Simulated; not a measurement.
MoS₂: single-point calculation

The run: single-point calculation of MoS₂ (R-3m, 3 atoms in the cell). Method and program: DFT, SCAN, plane waves, PAW.

The structure was built on a prototype by a generator. The geometry comes from this level: r2scan-rvv10.

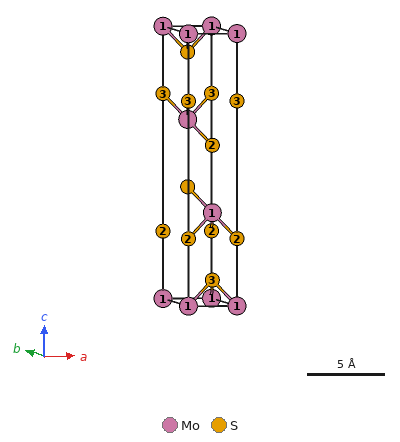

Figure 1. The structure as given in the input (ball-and-stick view of the cell 3 times as large as that of the calculation, set on its symmetry axes, seen at an oblique angle; atoms are numbered from 1 in the order of the input).

**The input**
```yaml
crystal:
  lattice:
    - [1.5965300489, 0.9217570535, 6.0772313985]
    - [-1.5965300489, 0.9217570535, 6.0772313985]
    - [0.0, -1.843514107, 6.0772313985]
  atoms:
    - { symbol: Mo, position: [0.0, 0.0, 0.0] }
    - { symbol: S, position: [0.2474267338, 0.2474267338, 0.2474267338] }
    - { symbol: S, position: [0.7525732662, 0.7525732662, 0.7525732662] }
kpoints:
  mp_grid: { grid: [6, 6, 6] }
hamiltonian:
  xc: scan
scf:
  occupations: { method: fermi_dirac, width: 0.02 }
  n_extra_bands: 4
output:
  forces: true
  stress: true
  eigenvalues: true
```

Machine: 4 CPU threads, shared host.

Launched with:
```bash
dft run input.yaml --threads 4 --pin off --max-ram 3686MiB --backend cpu --events-out ev --progress --plain --runs-dir out
```

**What the program printed**
```
Error: YAML parse error: error: line 13 column 7: hamiltonian.xc: unknown variant `scan`, expected one of `lda`, `lda-pw`, `pw92`, `pbe`, `pbesol`, `rpbe`, `revpbe`, `blyp`, `pbe0`, `revpbe0`, `b3lyp`, `b3lyp5`, `hse06`, `wpbeh`, `hiss`, `lc_wpbe`, `cam_b3lyp`, `hf`, `r2scan`, `r2scanh`, `r2scan0`, `r2scan50`
  --> <input>:13:7
   |
11 |   mp_grid: { grid: [6, 6, 6] }
12 | hamiltonian:
13 |   xc: scan
   |       ^ hamiltonian.xc: unknown variant `scan`, expected one of `lda`, `lda-pw`, `pw92`, `pbe`, `pbesol`, `rpbe`, `revpbe`, `blyp`, `pbe0`, `revpbe0`, `b3lyp`, `b3lyp5`, `hse06`, `wpbeh`, `hiss`, `lc_wpbe`, `cam_b3lyp`, `hf`, `r2scan`, `r2scanh`, `r2scan0`, `r2scan50`
14 | scf:
15 |   occupations: { method: fermi_dirac, width: 0.02 }
   |
```

**Outcome**

```json
{"quantity": "outcome", "value": "refused by the program"}
{"quantity": "space group (tolerance 0.01 Å)", "value": "R-3m (166)"}
```

**What went wrong**

Some settings of this run were drawn to be unusual or wrong. The program refused the input: “YAML parse error: error: line 13 column 7: hamiltonian.xc: unknown variant `scan`, expected one of `lda`, `lda-pw`, `pw92`, `pbe`, `pbesol`, `rpbe`, `revpbe`, `blyp`, `pbe0`, `revpbe0`, `b3lyp`, `b3lyp5`, `hse06`, `wpbeh`, `hiss`, `lc_wpbe`, `cam_b3lyp`, `hf`, `r2scan`, `r2scanh`, `r2scan0`, `r2scan50` --> …”

Run time: the run behind this (3 atoms in its input) lasted 0.02 s of wall time on 4 threads (processor not recorded). The program was a development build.
